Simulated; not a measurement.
Geometry relaxation, with input and output: Si$_{10}$H$_{5}$Cl (part 1 of 3)

- system: Si$_{10}$H$_{5}$Cl (slab, 32 atoms in the cell)
- method: DFT PBE, scalar-relativistic, plane waves, PAW, PAW set soft_1, no spin polarisation

The input holds or restrains some coordinates. It belongs to a series of runs on one base structure; here: end point A relaxed.

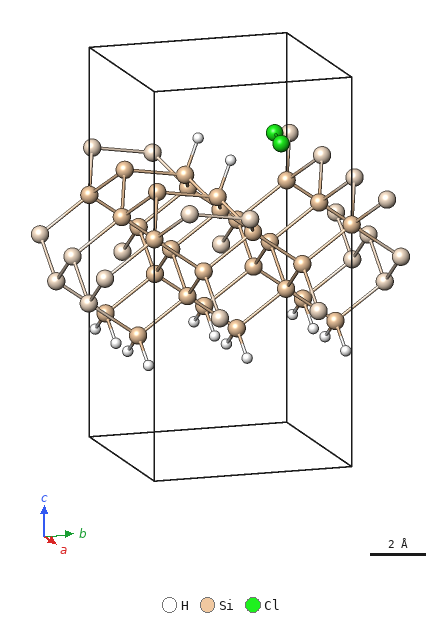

The structure as given in the input (ball-and-stick view of the cell of the calculation, with the vacuum cut short, seen slightly off an axis; neighbours outside the cell are drawn fainter). An atom can appear more than once, as a periodic image.

## The input
```yaml
crystal:
  lattice:
    - [7.67918, 0.0, 0.0]
    - [0.0, 7.67918, 0.0]
    - [0.0, 0.0, 18.254362]
  atoms:
    - { symbol: H, position: [0.409392, 0.0, 0.0547814] }
    - { symbol: H, position: [0.090608, 0.0, 0.0547814] }
    - { symbol: H, position: [0.909392, 0.0, 0.0547814] }
    - { symbol: H, position: [0.590608, 0.0, 0.0547814] }
    - { symbol: H, position: [0.409392, 0.5, 0.0547814] }
    - { symbol: H, position: [0.090608, 0.5, 0.0547814] }
    - { symbol: H, position: [0.909392, 0.5, 0.0547814] }
    - { symbol: H, position: [0.590608, 0.5, 0.0547814] }
    - { symbol: Si, position: [0.25, 0.0, 0.1021948] }
    - { symbol: Si, position: [0.75, 0.0, 0.1021948] }
    - { symbol: Si, position: [0.25, 0.5, 0.1021948] }
    - { symbol: Si, position: [0.75, 0.5, 0.1021948] }
    - { symbol: Si, position: [0.25, 0.25, 0.1765605] }
    - { symbol: Si, position: [0.75, 0.25, 0.1765605] }
    - { symbol: Si, position: [0.25, 0.75, 0.1765605] }
    - { symbol: Si, position: [0.75, 0.75, 0.1765605] }
    - { symbol: Si, position: [0.0, 0.25, 0.2509263] }
    - { symbol: Si, position: [0.5, 0.25, 0.2509263] }
    - { symbol: Si, position: [0.0, 0.75, 0.2509263] }
    - { symbol: Si, position: [0.5, 0.75, 0.2509263] }
    - { symbol: Si, position: [0.0, 0.0, 0.3252921] }
    - { symbol: Si, position: [0.5, 0.0, 0.3252921] }
    - { symbol: Si, position: [0.0, 0.5, 0.3252921] }
    - { symbol: Si, position: [0.5, 0.5, 0.3252921] }
    - { symbol: Si, position: [0.25, 0.0969069, 0.3974666] }
    - { symbol: Si, position: [0.75, 0.0969069, 0.3974666] }
    - { symbol: Si, position: [0.25, 0.4030931, 0.3777453] }
    - { symbol: Si, position: [0.75, 0.4030931, 0.3777453] }
    - { symbol: H, position: [0.25, 0.4689802, 0.4521857] }
    - { symbol: H, position: [0.75, 0.4689802, 0.4521857] }
    - { symbol: Cl, position: [0.5105655, 0.7708821, 0.477933] }
    - { symbol: Cl, position: [0.7658834, 0.7194611, 0.4806721] }
basis:
  ecutwfc: 420.0
kpoints:
  mp_grid: { grid: [2, 2, 1] }
hamiltonian:
  xc: pbe
  pseudopotentials: { kind: paw, paw: { folder: soft_1 } }
scf:
  occupations: { method: fermi_dirac, width: 0.02 }
  lower_state_search: "off"
relax:
  f_tol: 0.03
  max_steps: 60
  adjacent_minimum: "off"
  constraints: [{ sites: [0, 1, 2, 3, 4, 5, 6, 7, 8, 9, 10, 11] }]
output:
  write_density: true
  write_potential: true
  elf: true
  volumetric_format: npy
```

Launch command:
```bash
dft run input.yaml --threads 2 --pin off --max-ram 5120MiB --backend cpu --events-out ev --progress --plain --runs-dir out
```

## Log
```
Engine: dft, aarch64-unknown-linux-gnu
Pseudopotentials: kind: paw
Pseudopotential: H, paw, valence charge 1, recommended cutoff 420 eV (normal), [file]
Pseudopotential: Si, paw, valence charge 4, recommended cutoff 420 eV (normal), [file]
Pseudopotential: Cl, paw, valence charge 7, recommended cutoff 420 eV (normal), [file]
Functional definition: PBE
  parameter kappa = 0.804
  parameter beta = 0.06672455060314922
  exchange = pbe_x(kappa = kappa, mu = beta*pi^2/3)
  correlation = pbe_c(beta = beta)
Crystal: 32 atoms, lattice volume = 1076.456 Å³
Basis set: ecut = 420 eV, 21001 PW (Γ), exchange–correlation on 108×108×250 points (8 copies of the dense FFT grid, shifted against one another)
Bands: 84, of which v1, the nominal top of the filled ones, is band 52 counted from 1 (51 counted from 0)
Symmetry: 1 space group operations
Space group: P1 (ITA 1), of the structure as read, at distance tolerance 1.0e-4 Å
k-points: 4
Non-local potential: H, projectors of the file, l = 0: 2, l = 1: 1
Non-local potential: Si, projectors of the file, l = 0: 2, l = 1: 2, l = 2: 1
Non-local potential: Cl, projectors of the file, l = 0: 2, l = 1: 2, l = 2: 1
PAW form: soft (Blöchl's): semilocal exchange-correlation on the pseudo side does not see the compensation charge
PAW one-centre angular grid: H, 110 points (default); XC on 64 Gauss nodes
PAW one-centre angular grid: Si, 110 points (default); XC on 64 Gauss nodes
PAW one-centre angular grid: Cl, 110 points (default); XC on 64 Gauss nodes
Initial density: superposition of atomic densities (neutral atoms: chi_scale 0, normalization atom)
Initial wavefunctions: pseudopotential atomic-orbital guess
Functional: x = pbe(κ = 0.804, μ = 0.2195149727645171), c = pbe(β = 0.06672455060314922)
SCF iter   1: F=—  HF=-15032.397884 eV  |F-HF|=—  |Δ(HF+E_count)|=         —  Δρ=4.28e-2  dr2=2.12e1  ethr=3.10e-3  ⟨swp⟩=9.2  Hψ=2142  notcnv=0  defer=55
preconditioner: auto → LDOS  [metal: Δε(μ)=0.039 eV  Ē_g=8.760 eV  σ=0.020 eV  W_gap=0.46  n_scr=110 (ndim 8)  ℏωp=11.4 eV  f_vac=0.430  D(μ)=10.34/eV (n_scr^D=46)  β→1.0]
SCF iter   2: F=—  HF=-15027.101898 eV  |F-HF|=—  |Δ(HF+E_count)|=    5.30e0  Δρ=1.40e-2  dr2=4.81e0  ethr=3.10e-3  ⟨swp⟩=4.0  Hψ=729  notcnv=0  defer=105
SCF iter   3: F=—  HF=-15026.518587 eV  |F-HF|=—  |Δ(HF+E_count)|=   5.83e-1  Δρ=5.11e-3  dr2=1.45e0  ethr=3.10e-3  ⟨swp⟩=3.8  Hψ=491  notcnv=0  defer=105
SCF iter   4: F=—  HF=-15026.243920 eV  |F-HF|=—  |Δ(HF+E_count)|=   2.75e-1  Δρ=2.21e-3  dr2=2.50e-1  ethr=1.40e-3  ⟨swp⟩=3.0  Hψ=434  notcnv=0  defer=104
SCF iter   5: F=—  HF=-15026.219843 eV  |F-HF|=—  |Δ(HF+E_count)|=   2.41e-2  Δρ=1.07e-3  dr2=8.25e-2  ethr=2.40e-4  ⟨swp⟩=3.2  Hψ=351  notcnv=0  defer=104
SCF iter   6: F=—  HF=-15026.212870 eV  |F-HF|=—  |Δ(HF+E_count)|=   6.97e-3  Δρ=7.93e-4  dr2=2.47e-2  ethr=7.93e-5  ⟨swp⟩=3.2  Hψ=473  notcnv=0  defer=104
SCF iter   7: F=—  HF=-15026.209260 eV  |F-HF|=—  |Δ(HF+E_count)|=   3.61e-3  Δρ=5.83e-4  dr2=1.18e-2  ethr=2.38e-5  ⟨swp⟩=4.0  Hψ=473  notcnv=0  defer=103
SCF iter   8: F=—  HF=-15026.208359 eV  |F-HF|=—  |Δ(HF+E_count)|=   9.01e-4  Δρ=2.57e-4  dr2=2.98e-3  ethr=1.13e-5  ⟨swp⟩=1.0  Hψ=258  notcnv=0  defer=103
SCF iter   9: F=—  HF=-15026.208012 eV  |F-HF|=—  |Δ(HF+E_count)|=   3.47e-4  Δρ=1.08e-4  dr2=3.90e-4  ethr=2.86e-6  ⟨swp⟩=2.5  Hψ=390  notcnv=0  defer=103
SCF iter  10: F=—  HF=-15026.208015 eV  |F-HF|=—  |Δ(HF+E_count)|=   2.47e-6  Δρ=6.95e-5  dr2=1.59e-4  ethr=3.75e-7  ⟨swp⟩=2.0  Hψ=464  notcnv=0  defer=103
SCF iter  11: F=—  HF=-15026.207997 eV  |F-HF|=—  |Δ(HF+E_count)|=   1.77e-5  Δρ=2.86e-5  dr2=2.57e-5  ethr=1.53e-7  ⟨swp⟩=2.2  Hψ=425  notcnv=0  defer=103
SCF iter  12: F=-15026.207992 eV  HF=-15026.207995 eV  |F-HF|=3.58e-6  |Δ(HF+E_count)|=   1.70e-6  Δρ=1.36e-5  dr2=5.91e-6  ethr=2.16e-8  ⟨swp⟩=12.8  Hψ=2537  notcnv=0
SCF 1 converged in 12 iterations: F = -15026.207992 eV  dr2 = 5.91e-6
  Residual-converged pass: ⟨swp⟩=1.0  Hψ=352  notcnv=0  max |occ|·‖R‖ = 6.8e-9 eV (tolerance 1.0e-8 eV)  dr2=5.91e-6  dr2_onsite=3.70e-8  max |Δocc| = 2.7e-10
  greatest PAW one-centre occupation: 0.915 electrons in one spin orbital (limit 2), on the Cl atom at site 31 (counted from 0), in its partial waves of l = 0
relax step   1: F+E_penalty+E_count = -15026.20799186 eV  Δ(F+E_penalty+E_count) = +0.000e0 eV  max|allowed force component| = 1.880e0 eV/Å  Δτ_max = 0.0000 Å  (12 SCF iters, dr2 threshold 2.25e-5 eV, accepted)
Initial density: handed on by an earlier stage of this run
Initial wavefunctions: those handed on with the density
iter 1 solved again at ethr=1.00e-3 eV; its pass at ethr=3.10e-3 eV (dr2=1.04e0 eV) is discarded
SCF iter   1: F=—  HF=-15027.427958 eV  |F-HF|=—  |Δ(HF+E_count)|=         —  Δρ=6.75e-3  dr2=1.21e0  ethr=1.00e-3  ⟨swp⟩=1.5  Hψ=1331  notcnv=0  defer=102
preconditioner: auto → Resta (q_TF=auto, 1.848 Å⁻¹)  ε∞=2.8  [insulator: Δε(μ)=0.261 eV  Ē_g=8.531 eV  σ=0.020 eV  W_gap=1.00  n_scr=110 (ndim 8)  ℏωp=11.4 eV  f_vac=0.458  D(μ)=0.12/eV (n_scr^D=0)  ε∞_Penn≈2.8  vacuum switching on, ρ_ref=5.3e-3 e/Å³]
SCF iter   2: F=—  HF=-15027.476617 eV  |F-HF|=—  |Δ(HF+E_count)|=   4.87e-2  Δρ=5.80e-3  dr2=1.03e0  ethr=1.00e-3  ⟨swp⟩=3.0  Hψ=480  notcnv=0  defer=102
preconditioner: auto → LDOS  [metal: Δε(μ)=0.039 eV  Ē_g=8.542 eV  σ=0.020 eV  W_gap=0.44  n_scr=110 (ndim 8)  ℏωp=11.4 eV  f_vac=0.458  D(μ)=13.18/eV (n_scr^D=56)  β→1.0]
SCF iter   3: F=—  HF=-15027.300114 eV  |F-HF|=—  |Δ(HF+E_count)|=   1.77e-1  Δρ=2.23e-3  dr2=1.40e-1  ethr=9.95e-4  ⟨swp⟩=3.0  Hψ=396  notcnv=0  defer=103
SCF iter   4: F=—  HF=-15027.286879 eV  |F-HF|=—  |Δ(HF+E_count)|=   1.32e-2  Δρ=7.58e-4  dr2=1.95e-2  ethr=1.35e-4  ⟨swp⟩=2.8  Hψ=255  notcnv=0  defer=104
SCF iter   5: F=—  HF=-15027.286898 eV  |F-HF|=—  |Δ(HF+E_count)|=   1.95e-5  Δρ=3.87e-4  dr2=6.67e-3  ethr=1.88e-5  ⟨swp⟩=2.2  Hψ=414  notcnv=0  defer=104
SCF iter   6: F=—  HF=-15027.286113 eV  |F-HF|=—  |Δ(HF+E_count)|=   7.85e-4  Δρ=2.84e-4  dr2=3.02e-3  ethr=6.41e-6  ⟨swp⟩=2.0  Hψ=359  notcnv=0  defer=104
SCF iter   7: F=—  HF=-15027.285841 eV  |F-HF|=—  |Δ(HF+E_count)|=   2.72e-4  Δρ=9.39e-5  dr2=2.90e-4  ethr=2.90e-6  ⟨swp⟩=2.2  Hψ=343  notcnv=0  defer=104
SCF iter   8: F=-15027.285771 eV  HF=-15027.285822 eV  |F-HF|=5.11e-5  |Δ(HF+E_count)|=   1.89e-5  Δρ=3.88e-5  dr2=6.38e-5  ethr=9.62e-8  ⟨swp⟩=11.8  Hψ=2847  notcnv=0
SCF 2 converged in 8 iterations: F = -15027.285771 eV  dr2 = 6.38e-5
  greatest PAW one-centre occupation: 0.915 electrons in one spin orbital (limit 2), on the Cl atom at site 30 (counted from 0), in its partial waves of l = 0
relax step   2: F+E_penalty+E_count = -15027.28577132 eV  Δ(F+E_penalty+E_count) = -1.078e0 eV  max|allowed force component| = 1.318e0 eV/Å  Δτ_max = 0.1948 Å  (8 SCF iters, dr2 threshold 1.00e-4 eV, accepted)
[...]
preconditioner: auto → Resta (q_TF=auto, 1.848 Å⁻¹)  ε∞=2.8  [insulator: Δε(μ)=0.380 eV  Ē_g=8.502 eV  σ=0.020 eV  W_gap=1.00  n_scr=110 (ndim 8)  ℏωp=11.4 eV  f_vac=0.455  D(μ)=0.00/eV (n_scr^D=0)  ε∞_Penn≈2.8  vacuum switching on, ρ_ref=5.2e-3 e/Å³]
  greatest PAW one-centre occupation: 0.917 electrons in one spin orbital (limit 2), on the Cl atom at site 30 (counted from 0), in its partial waves of l = 0
relax step   3: F+E_penalty+E_count = -15028.03365400 eV  Δ(F+E_penalty+E_count) = -7.479e-1 eV  max|allowed force component| = 1.024e0 eV/Å  Δτ_max = 0.1913 Å  (8 SCF iters, dr2 threshold 1.00e-4 eV, accepted)
preconditioner: auto → Resta (q_TF=auto, 1.848 Å⁻¹)  ε∞=2.8  [insulator: Δε(μ)=0.486 eV  Ē_g=8.661 eV  σ=0.020 eV  W_gap=1.00  n_scr=110 (ndim 8)  ℏωp=11.5 eV  f_vac=0.453  D(μ)=0.00/eV (n_scr^D=0)  ε∞_Penn≈2.8  vacuum switching on, ρ_ref=5.4e-3 e/Å³]
  greatest PAW one-centre occupation: 0.918 electrons in one spin orbital (limit 2), on the Cl atom at site 30 (counted from 0), in its partial waves of l = 0
relax step   4: F+E_penalty+E_count = -15028.53552855 eV  Δ(F+E_penalty+E_count) = -5.019e-1 eV  max|allowed force component| = 1.116e0 eV/Å  Δτ_max = 0.1948 Å  (9 SCF iters, dr2 threshold 1.00e-4 eV, accepted)
preconditioner: auto → Resta (q_TF=auto, 1.848 Å⁻¹)  ε∞=2.8  [insulator: Δε(μ)=0.653 eV  Ē_g=8.613 eV  σ=0.020 eV  W_gap=1.00  n_scr=110 (ndim 8)  ℏωp=11.5 eV  f_vac=0.453  D(μ)=0.00/eV (n_scr^D=0)  ε∞_Penn≈2.8  vacuum switching on, ρ_ref=5.4e-3 e/Å³]
relax step   5: F+E_penalty+E_count = -15029.02111303 eV  Δ(F+E_penalty+E_count) = -4.856e-1 eV  max|allowed force component| = 1.471e0 eV/Å  Δτ_max = 0.1949 Å  (7 SCF iters, dr2 threshold 1.00e-4 eV, accepted)
preconditioner: auto → Resta (q_TF=auto, 1.848 Å⁻¹)  ε∞=2.8  [insulator: Δε(μ)=0.821 eV  Ē_g=8.597 eV  σ=0.020 eV  W_gap=1.00  n_scr=110 (ndim 8)  ℏωp=11.5 eV  f_vac=0.453  D(μ)=0.00/eV (n_scr^D=0)  ε∞_Penn≈2.8  vacuum switching on, ρ_ref=5.4e-3 e/Å³]
  greatest PAW one-centre occupation: 0.916 electrons in one spin orbital (limit 2), on the Cl atom at site 30 (counted from 0), in its partial waves of l = 0
relax step   6: F+E_penalty+E_count = -15029.64967860 eV  Δ(F+E_penalty+E_count) = -6.286e-1 eV  max|allowed force component| = 1.796e0 eV/Å  Δτ_max = 0.1930 Å  (6 SCF iters, dr2 threshold 1.00e-4 eV, accepted)
preconditioner: auto → Resta (q_TF=auto, 1.848 Å⁻¹)  ε∞=2.8  [insulator: Δε(μ)=1.062 eV  Ē_g=8.610 eV  σ=0.020 eV  W_gap=1.00  n_scr=110 (ndim 8)  ℏωp=11.5 eV  f_vac=0.453  D(μ)=0.00/eV (n_scr^D=0)  ε∞_Penn≈2.8  vacuum switching on, ρ_ref=5.4e-3 e/Å³]
  greatest PAW one-centre occupation: 0.913 electrons in one spin orbital (limit 2), on the Cl atom at site 30 (counted from 0), in its partial waves of l = 0
relax step   7: F+E_penalty+E_count = -15030.42998773 eV  Δ(F+E_penalty+E_count) = -7.803e-1 eV  max|allowed force component| = 1.871e0 eV/Å  Δτ_max = 0.1976 Å  (6 SCF iters, dr2 threshold 1.00e-4 eV, accepted)
preconditioner: auto → Resta (q_TF=auto, 1.848 Å⁻¹)  ε∞=2.8  [insulator: Δε(μ)=1.265 eV  Ē_g=8.663 eV  σ=0.020 eV  W_gap=1.00  n_scr=110 (ndim 8)  ℏωp=11.5 eV  f_vac=0.453  D(μ)=0.00/eV (n_scr^D=0)  ε∞_Penn≈2.8  vacuum switching on, ρ_ref=5.4e-3 e/Å³]
  greatest PAW one-centre occupation: 0.910 electrons in one spin orbital (limit 2), on the Cl atom at site 30 (counted from 0), in its partial waves of l = 0
relax step   8: F+E_penalty+E_count = -15031.21571631 eV  Δ(F+E_penalty+E_count) = -7.857e-1 eV  max|allowed force component| = 1.581e0 eV/Å  Δτ_max = 0.1949 Å  (5 SCF iters, dr2 threshold 1.00e-4 eV, accepted)
preconditioner: auto → Resta (q_TF=auto, 1.848 Å⁻¹)  ε∞=2.7  [insulator: Δε(μ)=1.321 eV  Ē_g=8.766 eV  σ=0.020 eV  W_gap=1.00  n_scr=110 (ndim 8)  ℏωp=11.5 eV  f_vac=0.454  D(μ)=0.00/eV (n_scr^D=0)  ε∞_Penn≈2.7  vacuum switching on, ρ_ref=5.6e-3 e/Å³]
  greatest PAW one-centre occupation: 0.908 electrons in one spin orbital (limit 2), on the Cl atom at site 30 (counted from 0), in its partial waves of l = 0
relax step   9: F+E_penalty+E_count = -15032.07937674 eV  Δ(F+E_penalty+E_count) = -8.637e-1 eV  max|allowed force component| = 1.319e0 eV/Å  Δτ_max = 0.1953 Å  (6 SCF iters, dr2 threshold 1.00e-4 eV, accepted)
preconditioner: auto → Resta (q_TF=auto, 1.848 Å⁻¹)  ε∞=2.7  [insulator: Δε(μ)=1.287 eV  Ē_g=8.866 eV  σ=0.020 eV  W_gap=1.00  n_scr=110 (ndim 8)  ℏωp=11.5 eV  f_vac=0.455  D(μ)=0.00/eV (n_scr^D=0)  ε∞_Penn≈2.7  vacuum switching on, ρ_ref=5.7e-3 e/Å³]
  greatest PAW one-centre occupation: 0.907 electrons in one spin orbital (limit 2), on the Cl atom at site 30 (counted from 0), in its partial waves of l = 0
relax step  10: F+E_penalty+E_count = -15032.50314198 eV  Δ(F+E_penalty+E_count) = -4.238e-1 eV  max|allowed force component| = 1.107e0 eV/Å  Δτ_max = 0.1950 Å  (6 SCF iters, dr2 threshold 1.00e-4 eV, accepted)
preconditioner: auto → Resta (q_TF=auto, 1.848 Å⁻¹)  ε∞=2.7  [insulator: Δε(μ)=1.265 eV  Ē_g=8.882 eV  σ=0.020 eV  W_gap=1.00  n_scr=110 (ndim 8)  ℏωp=11.5 eV  f_vac=0.454  D(μ)=0.00/eV (n_scr^D=0)  ε∞_Penn≈2.7  vacuum switching on, ρ_ref=5.7e-3 e/Å³]
  greatest PAW one-centre occupation: 0.906 electrons in one spin orbital (limit 2), on the Cl atom at site 30 (counted from 0), in its partial waves of l = 0
relax step  11: F+E_penalty+E_count = -15032.80450847 eV  Δ(F+E_penalty+E_count) = -3.014e-1 eV  max|allowed force component| = 6.290e-1 eV/Å  Δτ_max = 0.1949 Å  (5 SCF iters, dr2 threshold 1.00e-4 eV, accepted)
preconditioner: auto → Resta (q_TF=auto, 1.848 Å⁻¹)  ε∞=2.7  [insulator: Δε(μ)=1.271 eV  Ē_g=8.881 eV  σ=0.020 eV  W_gap=1.00  n_scr=110 (ndim 8)  ℏωp=11.5 eV  f_vac=0.451  D(μ)=0.00/eV (n_scr^D=0)  ε∞_Penn≈2.7  vacuum switching on, ρ_ref=5.7e-3 e/Å³]
relax step  12: F+E_penalty+E_count = -15033.00916165 eV  Δ(F+E_penalty+E_count) = -2.047e-1 eV  max|allowed force component| = 4.700e-1 eV/Å  Δτ_max = 0.2000 Å  (5 SCF iters, dr2 threshold 1.00e-4 eV, accepted)
preconditioner: auto → Resta (q_TF=auto, 1.848 Å⁻¹)  ε∞=2.7  [insulator: Δε(μ)=1.267 eV  Ē_g=8.881 eV  σ=0.020 eV  W_gap=1.00  n_scr=110 (ndim 8)  ℏωp=11.5 eV  f_vac=0.450  D(μ)=0.00/eV (n_scr^D=0)  ε∞_Penn≈2.7  vacuum switching on, ρ_ref=5.7e-3 e/Å³]
  Residual-converged pass: ⟨swp⟩=1.2  Hψ=353  notcnv=0  max |occ|·‖R‖ = 6.7e-9 eV (tolerance 1.0e-8 eV)  dr2=2.29e-5  dr2_onsite=1.38e-7  max |Δocc| = 5.2e-24
relax step  13: F+E_penalty+E_count = -15033.16808559 eV  Δ(F+E_penalty+E_count) = -1.589e-1 eV  max|allowed force component| = 3.402e-1 eV/Å  Δτ_max = 0.2000 Å  (5 SCF iters, dr2 threshold 7.14e-5 eV, accepted)
preconditioner: auto → Resta (q_TF=auto, 1.848 Å⁻¹)  ε∞=2.7  [insulator: Δε(μ)=1.263 eV  Ē_g=8.898 eV  σ=0.020 eV  W_gap=1.00  n_scr=110 (ndim 8)  ℏωp=11.5 eV  f_vac=0.449  D(μ)=0.00/eV (n_scr^D=0)  ε∞_Penn≈2.7  vacuum switching on, ρ_ref=5.7e-3 e/Å³]
  greatest PAW one-centre occupation: 0.905 electrons in one spin orbital (limit 2), on the Cl atom at site 30 (counted from 0), in its partial waves of l = 0
relax step  14: F+E_penalty+E_count = -15033.29597523 eV  Δ(F+E_penalty+E_count) = -1.279e-1 eV  max|allowed force component| = 2.404e-1 eV/Å  Δτ_max = 0.1949 Å  (5 SCF iters, dr2 threshold 6.06e-5 eV, accepted)
preconditioner: auto → Resta (q_TF=auto, 1.848 Å⁻¹)  ε∞=2.7  [insulator: Δε(μ)=1.277 eV  Ē_g=8.897 eV  σ=0.020 eV  W_gap=1.00  n_scr=110 (ndim 8)  ℏωp=11.5 eV  f_vac=0.448  D(μ)=0.00/eV (n_scr^D=0)  ε∞_Penn≈2.7  vacuum switching on, ρ_ref=5.7e-3 e/Å³]
relax step  15: F+E_penalty+E_count = -15033.38205597 eV  Δ(F+E_penalty+E_count) = -8.608e-2 eV  max|allowed force component| = 1.554e-1 eV/Å  Δτ_max = 0.2000 Å  (6 SCF iters, dr2 threshold 2.89e-5 eV, accepted)
preconditioner: auto → Resta (q_TF=auto, 1.848 Å⁻¹)  ε∞=2.7  [insulator: Δε(μ)=1.291 eV  Ē_g=8.896 eV  σ=0.020 eV  W_gap=1.00  n_scr=110 (ndim 8)  ℏωp=11.5 eV  f_vac=0.448  D(μ)=0.00/eV (n_scr^D=0)  ε∞_Penn≈2.7  vacuum switching on, ρ_ref=5.7e-3 e/Å³]
relax step  16: F+E_penalty+E_count = -15033.42910470 eV  Δ(F+E_penalty+E_count) = -4.705e-2 eV  max|allowed force component| = 6.680e-2 eV/Å  Δτ_max = 0.2000 Å  (6 SCF iters, dr2 threshold 1.01e-5 eV, accepted)
preconditioner: auto → Resta (q_TF=auto, 1.848 Å⁻¹)  ε∞=2.7  [insulator: Δε(μ)=1.299 eV  Ē_g=8.903 eV  σ=0.020 eV  W_gap=1.00  n_scr=110 (ndim 8)  ℏωp=11.5 eV  f_vac=0.448  D(μ)=0.00/eV (n_scr^D=0)  ε∞_Penn≈2.7  vacuum switching on, ρ_ref=5.7e-3 e/Å³]
relax step  17: F+E_penalty+E_count = -15033.43855941 eV  Δ(F+E_penalty+E_count) = -9.455e-3 eV  max|allowed force component| = 2.808e-2 eV/Å  Δτ_max = 0.1297 Å  (8 SCF iters, accepted)
```

Cost: a run of the PBE relaxation behind this (32 atoms in its input) needed 3.9 min on 2 threads of Arm Neoverse V1, with a peak memory of 1.5 GiB. The host was shared with other jobs. The program was a development build.
